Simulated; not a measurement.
# Ge7Au: from a guess to a relaxed structure, part 2 of 3

Where does this trial cell of Ge7Au go when cell and atoms are let free?

DFT PBE, scalar-relativistic, plane waves, PAW.

## (3) A loose first relaxation

File input.yaml:

```yaml
crystal:
  lattice:
    - [0.0, 4.17981695, 4.17981695]
    - [4.17981695, 0.0, 4.17981695]
    - [4.17981695, 4.17981695, 0.0]
  atoms:
    - { symbol: Ge, position: [0.5, 0.5, 0.5] }
    - { symbol: Ge, position: [0.5, 0.0, 0.0] }
    - { symbol: Ge, position: [0.5, 0.0, 0.5] }
    - { symbol: Ge, position: [0.0, 0.5, 0.5] }
    - { symbol: Ge, position: [0.0, 0.5, 0.0] }
    - { symbol: Ge, position: [0.5, 0.5, 0.0] }
    - { symbol: Ge, position: [0.0, 0.0, 0.5] }
    - { symbol: Au, position: [0.0, 0.0, 0.0] }
basis:
  ecutwfc: 420
kpoints:
  mp_grid: { grid: [4, 4, 4] }
hamiltonian:
  xc: pbe
scf:
  occupations: { method: gaussian, width: 0.1 }
  lower_state_search: "off"
output:
  forces: true
  stress: true
  eigenvalues: true
relax:
  adjacent_minimum: "off"
  f_tol: 0.04
  max_steps: 70
  cell: { stress_tol: 0.4 }
```

On the command line:

```sh
$ dft run input.yaml --threads 1 --pin off --max-ram 2048MiB --backend cpu --events-out ev --progress --plain --runs-dir out
```

The program printed:

```text
Warning: RAYON_NUM_THREADS=1 ignored (pool sized by the plan → 1); use --threads N
Engine: dft, x86_64-unknown-linux-gnu
Pseudopotentials: kind: paw
Pseudopotential: Ge, paw, valence charge 14, recommended cutoff 420 eV (normal), Ge.paw
Pseudopotential: Au, paw, valence charge 19, recommended cutoff 420 eV (normal), Au.paw
Functional definition: PBE
  parameter kappa = 0.804
  parameter beta = 0.06672455060314922
  exchange = pbe_x(kappa = kappa, mu = beta*pi^2/3)
  correlation = pbe_c(beta = beta)
Crystal: 8 atoms, lattice volume = 146.050 Å³
Basis set: ecut = 420 eV, 2837 PW (Γ), exchange–correlation on 80×80×80 points (8 copies of the dense FFT grid, shifted against one another)
Bands: 71, of which v1, the nominal top of the filled ones, is band 59 counted from 1 (58 counted from 0)
Symmetry: 48 space group operations
Space group: Fm-3m (ITA 225), of the structure as read, at distance tolerance 5.3e-5 Å
k-points: 8 of 64
Non-local potential: Ge, projectors of the file, l = 0: 2, l = 1: 2, l = 2: 3, l = 3: 1
Non-local potential: Au, projectors of the file, l = 0: 3, l = 1: 2, l = 2: 2, l = 3: 1
PAW form: soft (Blöchl's): semilocal exchange-correlation on the pseudo side does not see the compensation charge
PAW one-centre angular grid: Ge, 590 points (default); XC on 64 Gauss nodes
PAW one-centre angular grid: Au, 590 points (default); XC on 64 Gauss nodes
Initial density: superposition of atomic densities (neutral atoms: chi_scale 0, normalization atom), corrected by the library's trained network
Initial wavefunctions: pseudopotential atomic-orbital guess
Functional: x = pbe(κ = 0.804, μ = 0.2195149727645171), c = pbe(β = 0.06672455060314922)
SCF iter   1: F=—  HF=-43212.006543 eV  |F-HF|=—  |Δ(HF+E_count)|=         —  Δρ=2.79e-3  dr2=3.55e-2  ethr=1.77e-3  ⟨swp⟩=5.4  Hψ=1828  notcnv=0  defer=4
preconditioner: auto → Kerker (q_TF=auto, 2.629 Å⁻¹)  [metal: Δε(μ)=0.115 eV  Ē_g=20.981 eV  σ=0.100 eV  W_gap=0.46  n_scr=58 (ndim 8)  ℏωp=32.1 eV  f_vac=0.000  D(μ)=6.85/eV (n_scr^D=58)]
SCF iter   2: F=—  HF=-43212.003005 eV  |F-HF|=—  |Δ(HF+E_count)|=   3.54e-3  Δρ=1.77e-3  dr2=1.53e-2  ethr=3.03e-5  ⟨swp⟩=1.6  Hψ=674  notcnv=0  defer=4
SCF iter   3: F=—  HF=-43211.999583 eV  |F-HF|=—  |Δ(HF+E_count)|=   3.42e-3  Δρ=4.86e-4  dr2=3.80e-4  ethr=1.31e-5  ⟨swp⟩=2.0  Hψ=709  notcnv=0  defer=4
SCF iter   4: F=—  HF=-43211.999358 eV  |F-HF|=—  |Δ(HF+E_count)|=   2.25e-4  Δρ=2.09e-4  dr2=6.88e-5  ethr=3.25e-7  ⟨swp⟩=2.0  Hψ=714  notcnv=0  defer=4
SCF iter   5: F=—  HF=-43211.999382 eV  |F-HF|=—  |Δ(HF+E_count)|=   2.40e-5  Δρ=4.53e-5  dr2=9.55e-6  ethr=5.88e-8  ⟨swp⟩=2.0  Hψ=716  notcnv=0  defer=4
SCF iter   6: F=—  HF=-43211.999379 eV  |F-HF|=—  |Δ(HF+E_count)|=   2.31e-6  Δρ=1.35e-5  dr2=3.15e-7  ethr=8.16e-9  ⟨swp⟩=2.0  Hψ=716  notcnv=0  defer=4
SCF iter   7: F=—  HF=-43211.999379 eV  |F-HF|=—  |Δ(HF+E_count)|=   7.82e-8  Δρ=5.54e-6  dr2=2.51e-8  ethr=8.55e-11  ⟨swp⟩=8.6  Hψ=2431  notcnv=0
SCF iter   8: F=-43211.999379 eV  HF=-43211.999379 eV  |F-HF|=1.60e-10  |Δ(HF+E_count)|=   4.98e-8  Δρ=1.49e-6  dr2=1.92e-9  ethr=2.14e-11  ⟨swp⟩=3.5  Hψ=1582  notcnv=0
SCF 1 converged in 8 iterations: F = -43211.999379 eV  dr2 = 1.92e-9
relax step   1: F+E_penalty+E_count = -43211.99937927 eV  Δ(F+E_penalty+E_count) = +0.000e0 eV  max|allowed force component| = 3.895e-29 eV/Å  Δτ_max = 0.0000 Å  P = +4.486 GPa  Ω = 146.050 Å³  (8 SCF iters, dr2 threshold 1.00e-7 eV, accepted)
Crystal: 8 atoms, lattice volume = 162.281 Å³
Basis set: ecut = 420 eV, 3143 PW (Γ), exchange–correlation on 80×80×80 points (8 copies of the dense FFT grid, shifted against one another)
Initial density: handed on by an earlier stage of this run
Initial wavefunctions: those handed on with the density
iter 1 solved again at ethr=6.18e-4 eV; its pass at ethr=3.10e-3 eV (dr2=7.22e-1 eV) is discarded
SCF iter   1: F=—  HF=-43212.183452 eV  |F-HF|=—  |Δ(HF+E_count)|=         —  Δρ=1.14e-2  dr2=7.37e-1  ethr=6.18e-4  ⟨swp⟩=1.1  Hψ=2534  notcnv=0
preconditioner: auto → Resta (q_TF=auto, 2.584 Å⁻¹)  ε∞=3.2  [insulator: Δε(μ)=0.209 eV  Ē_g=20.574 eV  σ=0.100 eV  W_gap=0.53  n_scr=58 (ndim 8)  ℏωp=30.4 eV  f_vac=0.000  D(μ)=9.36/eV (n_scr^D=88)  ε∞_Penn≈3.2]
SCF iter   2: F=—  HF=-43212.052087 eV  |F-HF|=—  |Δ(HF+E_count)|=   1.31e-1  Δρ=5.38e-3  dr2=4.77e-2  ethr=6.18e-4  ⟨swp⟩=2.2  Hψ=771  notcnv=0
SCF iter   3: F=—  HF=-43212.042273 eV  |F-HF|=—  |Δ(HF+E_count)|=   9.81e-3  Δρ=1.60e-3  dr2=4.16e-3  ethr=4.08e-5  ⟨swp⟩=2.0  Hψ=1100  notcnv=0
SCF iter   4: F=—  HF=-43212.041201 eV  |F-HF|=—  |Δ(HF+E_count)|=   1.07e-3  Δρ=3.13e-4  dr2=1.49e-4  ethr=3.55e-6  ⟨swp⟩=2.0  Hψ=988  notcnv=0
SCF iter   5: F=—  HF=-43212.041024 eV  |F-HF|=—  |Δ(HF+E_count)|=   1.76e-4  Δρ=1.09e-4  dr2=1.60e-5  ethr=1.27e-7  ⟨swp⟩=2.0  Hψ=985  notcnv=0
SCF iter   6: F=—  HF=-43212.041026 eV  |F-HF|=—  |Δ(HF+E_count)|=   1.80e-6  Δρ=3.13e-5  dr2=2.05e-6  ethr=1.37e-8  ⟨swp⟩=2.2  Hψ=784  notcnv=0
SCF iter   7: F=-43212.041025 eV  HF=-43212.041025 eV  |F-HF|=5.36e-8  |Δ(HF+E_count)|=   7.98e-7  Δρ=1.08e-5  dr2=1.80e-7  ethr=6.84e-10  ⟨swp⟩=7.9  Hψ=2255  notcnv=0
SCF 2 converged in 7 iterations: F = -43212.041025 eV  dr2 = 1.80e-7
relax step   2: F+E_penalty+E_count = -43212.04102521 eV  Δ(F+E_penalty+E_count) = -4.165e-2 eV  max|allowed force component| = 1.927e-28 eV/Å  Δτ_max = 0.0000 Å  P = -3.013 GPa  Ω = 162.281 Å³  energy of the carried Pulay correction = -3.893e-3 eV  (7 SCF iters, dr2 threshold 8.00e-7 eV, accepted)
Crystal: 8 atoms, lattice volume = 155.345 Å³
Basis set: ecut = 420 eV, 3071 PW (Γ), exchange–correlation on 80×80×80 points (8 copies of the dense FFT grid, shifted against one another)
iter 1 solved again at ethr=7.99e-5 eV; its pass at ethr=3.10e-3 eV (dr2=9.35e-2 eV) is discarded
SCF iter   1: F=—  HF=-43212.134339 eV  |F-HF|=—  |Δ(HF+E_count)|=         —  Δρ=4.58e-3  dr2=9.52e-2  ethr=7.99e-5  ⟨swp⟩=1.4  Hψ=2444  notcnv=0
preconditioner: auto → Kerker (q_TF=auto, 2.602 Å⁻¹)  [metal: Δε(μ)=0.033 eV  Ē_g=20.743 eV  σ=0.100 eV  W_gap=0.19  n_scr=58 (ndim 8)  ℏωp=31.1 eV  f_vac=0.000  D(μ)=6.17/eV (n_scr^D=58)]
SCF iter   2: F=—  HF=-43212.118518 eV  |F-HF|=—  |Δ(HF+E_count)|=   1.58e-2  Δρ=1.65e-3  dr2=1.61e-2  ethr=7.99e-5  ⟨swp⟩=2.0  Hψ=616  notcnv=0
SCF iter   3: F=—  HF=-43212.115415 eV  |F-HF|=—  |Δ(HF+E_count)|=   3.10e-3  Δρ=8.31e-4  dr2=3.15e-3  ethr=1.38e-5  ⟨swp⟩=2.0  Hψ=608  notcnv=0
SCF iter   4: F=—  HF=-43212.114602 eV  |F-HF|=—  |Δ(HF+E_count)|=   8.14e-4  Δρ=2.16e-4  dr2=1.02e-4  ethr=2.69e-6  ⟨swp⟩=2.0  Hψ=1053  notcnv=0
SCF iter   5: F=—  HF=-43212.114514 eV  |F-HF|=—  |Δ(HF+E_count)|=   8.76e-5  Δρ=1.06e-4  dr2=2.52e-5  ethr=8.76e-8  ⟨swp⟩=2.0  Hψ=992  notcnv=0
SCF iter   6: F=—  HF=-43212.114504 eV  |F-HF|=—  |Δ(HF+E_count)|=   9.90e-6  Δρ=3.57e-5  dr2=2.27e-6  ethr=2.16e-8  ⟨swp⟩=2.0  Hψ=1014  notcnv=0
SCF iter   7: F=-43212.114504 eV  HF=-43212.114504 eV  |F-HF|=1.14e-7  |Δ(HF+E_count)|=   2.19e-8  Δρ=7.80e-6  dr2=1.69e-7  ethr=6.84e-10  ⟨swp⟩=6.6  Hψ=2083  notcnv=0
SCF 3 converged in 7 iterations: F = -43212.114504 eV  dr2 = 1.69e-7
relax step   3: F+E_penalty+E_count = -43212.11450389 eV  Δ(F+E_penalty+E_count) = -7.348e-2 eV  max|allowed force component| = 4.369e-29 eV/Å  Δτ_max = 0.0000 Å  P = -0.217 GPa  Ω = 155.345 Å³  energy of the carried Pulay correction = -2.281e-3 eV  (7 SCF iters, dr2 threshold 8.00e-7 eV, accepted)
Basis set: ecut = 420 eV, 3071 PW (Γ), exchange–correlation on 90×90×90 points (8 copies of the dense FFT grid, shifted against one another)
Initial wavefunctions: pseudopotential atomic-orbital guess (no wavefunctions were taken with the density)
iter 1 solved again at ethr=8.83e-8 eV; its pass at ethr=3.10e-3 eV (dr2=1.03e-4 eV) is discarded
SCF iter   1: F=—  HF=-43212.093689 eV  |F-HF|=—  |Δ(HF+E_count)|=         —  Δρ=1.75e-3  dr2=1.05e-4  ethr=8.83e-8  ⟨swp⟩=3.0  Hψ=3123  notcnv=0
preconditioner: auto → Kerker (q_TF=auto, 2.602 Å⁻¹)  [metal: Δε(μ)=0.108 eV  Ē_g=20.748 eV  σ=0.100 eV  W_gap=0.46  n_scr=58 (ndim 8)  ℏωp=31.1 eV  f_vac=0.000  D(μ)=6.99/eV (n_scr^D=58)]
SCF iter   2: F=—  HF=-43212.111049 eV  |F-HF|=—  |Δ(HF+E_count)|=   1.74e-2  Δρ=8.91e-4  dr2=2.64e-5  ethr=8.83e-8  ⟨swp⟩=2.0  Hψ=722  notcnv=0
SCF iter   3: F=—  HF=-43212.116724 eV  |F-HF|=—  |Δ(HF+E_count)|=   5.67e-3  Δρ=3.49e-5  dr2=4.50e-7  ethr=2.26e-8  ⟨swp⟩=2.0  Hψ=722  notcnv=0
SCF iter   4: F=—  HF=-43212.116811 eV  |F-HF|=—  |Δ(HF+E_count)|=   8.71e-5  Δρ=5.44e-6  dr2=2.81e-8  ethr=3.84e-10  ⟨swp⟩=2.0  Hψ=1036  notcnv=0
SCF iter   5: F=—  HF=-43212.116811 eV  |F-HF|=—  |Δ(HF+E_count)|=   1.96e-8  Δρ=2.23e-6  dr2=9.07e-9  ethr=4.38e-12  ⟨swp⟩=4.2  Hψ=1879  notcnv=0
SCF iter   6: F=-43212.116811 eV  HF=-43212.116811 eV  |F-HF|=5.82e-11  |Δ(HF+E_count)|=   2.20e-9  Δρ=1.19e-6  dr2=2.90e-9  ethr=4.38e-12  ⟨swp⟩=3.0  Hψ=1538  notcnv=0
SCF 4 converged in 6 iterations: F = -43212.116811 eV  dr2 = 2.90e-9
relax step   4: F+E_penalty+E_count = -43212.11681085 eV  Δ(F+E_penalty+E_count) = -2.307e-3 eV  max|allowed force component| = 2.610e-29 eV/Å  Δτ_max = 0.0000 Å  P = -0.216 GPa  Ω = 155.345 Å³  stress off target by 2.16e-1 GPa  SCF on the basis re-selected at this cell (its energy is not comparable with the rows above)  (6 SCF iters)
basis re-selected at this cell: Δ(F+E_penalty+E_count) = -2.307e-3 eV, ΔP = +0.001 GPa vs the last step (what re-selecting the basis moved, of the pressure what is left beyond the Pulay correction that the steps carried, after the strain that the cell walked since its last selection, with what the two solves' SCF thresholds leave and, on support functions, any second-order correction that the steps lacked; it is no measure of the basis error at this ecutwfc). The dense FFT grid was sized anew with the basis: this SCF ran on 45×45×45 points, the steps before it on 40×40×40, so part of this shift can come from that change (see relax.cell in the input reference). This SCF's stress stands 2.16e-1 GPa from its target on what of the cell is left free (relax.cell.stress_tol is 4.00e-1 GPa) and its largest allowed force component is 2.61e-29 eV/Å (relax.f_tol is 4.00e-2 eV/Å): within both
SCF converged after 6 iterations
Free energy (F): -43212.116811 eV
Harris-Foulkes:  -43212.116811 eV  (|F-HF|=5.82e-11)
Internal energy: -43212.081863 eV  (E = F + TS)
E sigma→0 (E₀):  -43212.099337 eV
Entropy (-TS):   -0.034948 eV (-4.369 meV/atom)
Fermi energy:    11.450713 eV
--- Per-component energies (eV) ---
  E_band       = -1122.462349
  E_kinetic    = 1372.144272
  E_local      = -17105.428924  (includes V_loc(G=0)·N_el)
  E_nonlocal   = 2975.300491
  E_hartree    = 7428.823478
  E_xc         = -756.123307
  E_vxc        = -725.112048  (∫ρ·V_xc dr)
  E_paw        = -23815.708022  (= ΣΔE_a)
  E_vpaw       = -2497.018917  (= ΣTr[D̂ρ^β])
  E_aug_tail   = 0.003358  (compensation charges beyond the density's cutoff)
  E_ewald      = -13311.093208
  E_smearing   = -0.034948  (= −TS)
  E_closure    = 0.000000  (closes the sum)
  Σ components = -43212.116811   (vs F -43212.116811, Δ=0.00e0)
--- Forces (eV/Å), atoms counted from 1 ---
  atom   1  Ge     0.00000000     0.00000000    -0.00000000
  atom   2  Ge     0.00000000    -0.00000000    -0.00000000
  atom   3  Ge     0.00000000    -0.00000000     0.00000000
  atom   4  Ge     0.00000000    -0.00000000     0.00000000
  atom   5  Ge     0.00000000     0.00000000    -0.00000000
  atom   6  Ge     0.00000000    -0.00000000     0.00000000
  atom   7  Ge     0.00000000     0.00000000     0.00000000
  atom   8  Au     0.00000000     0.00000000    -0.00000000
  max |Σ_I F_I| component: 9.62e-29 eV/Å
--- Stress (GPa, compression-positive) ---
       -0.215547       0.000000       0.000000
        0.000000      -0.215547       0.000000
        0.000000       0.000000      -0.215547
  P = ⅓ Tr σ = -0.2155 GPa (-2.155 kbar)
--- Band table (eV; the first three rows and the last of 8) ---
  k-point 0: bands = ["-94.1398", "-45.5788", "-45.5788", "-45.5788", "-13.1983", "-13.1983", "-13.1983", "-13.1839", "-13.1642", "-13.1637", "-13.1637", "-13.1637", "-13.1617", "-13.1617", "-13.1617", "-13.1582", "-13.1582", "-13.1288", "-13.1288", "-13.1288", "-13.1159", "-13.1159", "-13.1123", "-13.1123", "-13.1123", "-13.1012", "-13.1012", "-13.0811", "-13.0773", "-13.0773", "-13.0773", "-13.0645", "-13.0645", "-13.0645", "-12.8704", "-12.8704", "-12.8681", "-12.8681", "-12.8681", "-1.0703", "3.4740", "3.4740", "3.4740", "4.8391", "5.4390", "5.4390", "6.2033", "6.6120", "6.6120", "6.6120", "7.8521", "7.8521", "7.8521", "7.9898", "7.9898", "7.9898", "8.1627", "8.1627", "9.9249", "14.1823", "14.1823", "14.1823", "15.0959", "15.0959", "15.0959", "18.2793", "18.2793", "18.2799", "18.2799", "18.2799", "18.7480"]
  k-point 1: bands = ["-94.1398", "-45.5788", "-45.5788", "-45.5788", "-13.1914", "-13.1879", "-13.1879", "-13.1745", "-13.1676", "-13.1634", "-13.1634", "-13.1580", "-13.1526", "-13.1526", "-13.1524", "-13.1524", "-13.1491", "-13.1326", "-13.1257", "-13.1257", "-13.1222", "-13.1176", "-13.1176", "-13.1101", "-13.1101", "-13.1042", "-13.1042", "-13.0899", "-13.0885", "-13.0885", "-13.0769", "-13.0751", "-13.0751", "-13.0690", "-12.8735", "-12.8735", "-12.8717", "-12.8696", "-12.8696", "-0.6921", "2.1764", "3.5638", "3.5638", "4.3394", "4.8030", "4.8030", "6.4185", "6.8299", "6.8299", "7.2069", "7.6681", "7.6681", "8.0456", "8.1220", "8.1220", "9.1484", "9.6182", "9.6182", "11.6009", "12.8188", "12.8188", "13.1154", "14.5622", "15.2830", "15.2830", "16.2033", "16.2033", "16.8991", "17.2376", "17.9268", "17.9268"]
  k-point 2: bands = ["-94.1398", "-45.5789", "-45.5788", "-45.5788", "-13.1808", "-13.1765", "-13.1715", "-13.1715", "-13.1703", "-13.1703", "-13.1521", "-13.1469", "-13.1433", "-13.1418", "-13.1384", "-13.1384", "-13.1383", "-13.1383", "-13.1225", "-13.1225", "-13.1219", "-13.1219", "-13.1199", "-13.1175", "-13.1130", "-13.1130", "-13.1085", "-13.1085", "-13.0970", "-13.0970", "-13.0916", "-13.0916", "-13.0763", "-13.0715", "-12.8776", "-12.8776", "-12.8754", "-12.8702", "-12.8702", "0.2804", "0.5960", "3.7832", "3.7832", "4.1699", "4.2266", "4.2266", "5.8348", "6.6969", "6.6969", "7.7869", "7.7869", "8.0173", "8.9256", "9.4687", "9.4687", "9.6055", "9.6055", "10.0871", "12.7704", "12.8212", "12.8212", "12.9554", "13.6103", "13.6103", "15.3485", "15.6324", "15.6794", "16.0762", "16.0762", "16.3417", "17.0246"]
  k-point 7: bands = ["-94.1398", "-45.5789", "-45.5789", "-45.5789", "-13.1777", "-13.1723", "-13.1600", "-13.1600", "-13.1575", "-13.1544", "-13.1459", "-13.1459", "-13.1419", "-13.1419", "-13.1321", "-13.1321", "-13.1313", "-13.1306", "-13.1305", "-13.1284", "-13.1284", "-13.1284", "-13.1253", "-13.1249", "-13.1145", "-13.1145", "-13.1083", "-13.1083", "-13.1056", "-13.1024", "-13.0977", "-13.0977", "-13.0855", "-13.0799", "-12.8791", "-12.8760", "-12.8753", "-12.8745", "-12.8745", "1.2501", "1.2501", "1.2605", "2.1042", "4.6750", "4.6750", "5.1352", "6.4324", "6.6397", "7.0473", "7.4676", "7.4676", "7.7954", "9.6991", "9.6991", "10.1114", "10.8866", "10.9640", "11.1434", "11.1434", "11.2458", "13.5302", "13.6936", "13.6936", "14.1059", "14.2420", "14.2420", "14.8844", "15.0013", "15.3092", "15.6265", "15.9419"]
--- Relaxed structure (3 steps of the walk, 3 accepted, 1 SCFs on fresh bases) ---
  F+E_penalty+E_count = -43212.11681085 eV   max|allowed force component| = 2.610e-29 eV/Å   (the final SCF, on the basis selected at the relaxed cell)
  cell:  # Å, volume = 155.3449 Å³
    - [3.960855603696182e-34, 4.266669781730766, 4.266669781730766]
    - [4.266669781730766, 7.834134500576969e-34, 4.266669781730766]
    - [4.266669781730766, 4.266669781730766, 4.406700656574546e-34]
  atoms:
    - { symbol: Ge, position: [0.5, 0.5, 0.5] }
    - { symbol: Ge, position: [0.5, 0.0, 0.0] }
    - { symbol: Ge, position: [0.5, 0.0, 0.5] }
    - { symbol: Ge, position: [0.0, 0.5, 0.5] }
    - { symbol: Ge, position: [0.0, 0.5, 0.0] }
    - { symbol: Ge, position: [0.5, 0.5, 0.0] }
    - { symbol: Ge, position: [2.6465449372182005e-35, 2.6465449372182005e-35, 0.5] }
    - { symbol: Au, position: [3.626755747848321e-35, -3.881738575441707e-35, -4.1337216050782416e-35] }
```

Wall time 20 s (1 thread of Intel Xeon Platinum 8259CL at 2.50GHz (Skylake/Cascade Lake), shared host); peak memory 0.5 GiB.

Relaxation path:

| step | energy from step 1 (eV/cell) | largest force component (eV/Å) | pressure (GPa) | volume (Å³) |
| --- | --- | --- | --- | --- |
| 1 | 0.0000 | 0.0000 | 4.49 | 146.05 |
| 2 | -0.0416 | 0.0000 | -3.01 | 162.28 |
| 3 | -0.1151 | 0.0000 | -0.22 | 155.34 |
| 4 | -0.1174 | 0.0000 | -0.22 | 155.34 |

Step 1 is the start. Step 4 repeats the geometry before it on a plane-wave basis chosen anew for that cell, so its energy need not be comparable with the rows above.

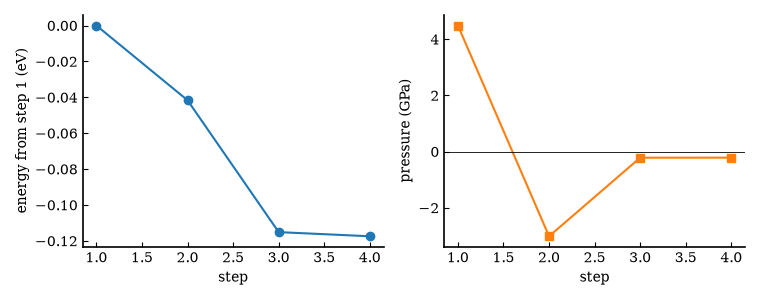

Energy and pressure along the relaxation.

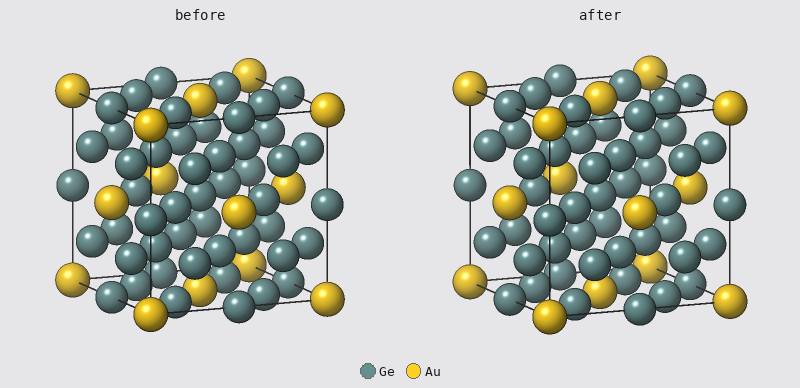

Before and after, at one scale.

Lengths and angles in the start's conventional setting:

|  | before | after | change |
| --- | --- | --- | --- |
| a (Å) | 8.360 | 8.533 | +2.1 % |
| b (Å) | 8.360 | 8.533 | +2.1 % |
| c (Å) | 8.360 | 8.533 | +2.1 % |
| volume (Å³/atom) | 18.26 | 19.42 | +6.4 % |
| shortest distance (Å) | 2.956 | 3.017 | +2.1 % |
| space group (0.01 Å) | Fm-3m | Fm-3m | same |

The run keeps the 48 symmetry operations of the start, so it could not have lowered the symmetry.

(Continued in part 3 of 3.)
